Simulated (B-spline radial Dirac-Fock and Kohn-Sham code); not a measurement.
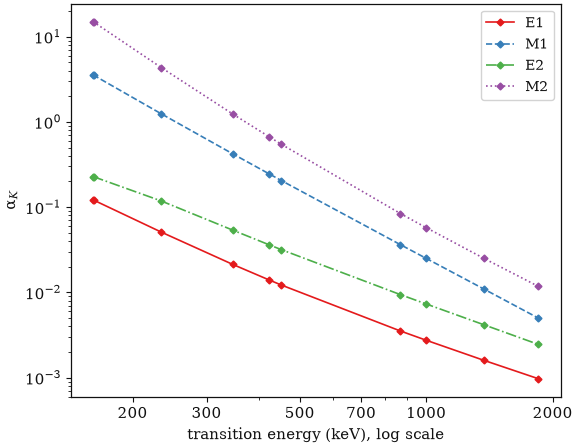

K-shell internal conversion coefficients against transition energy, at the marked points and joined by straight lines (also across edges). System: actinium (Z = 89). Method: a Dirac–Hartree–Slater potential of the neutral atom, no hole, surface-current nucleus (computed with a radial B-spline solver).

Summarise the result.

E1 goes from 0.122 at 161 keV to 9.71 × 10⁻⁴ at 1850 keV; M1 goes from 3.56 at 161 keV to 0.00499 at 1850 keV; E2 goes from 0.228 at 161 keV to 0.00245 at 1850 keV; M2 goes from 15.0 at 161 keV to 0.0117 at 1850 keV.
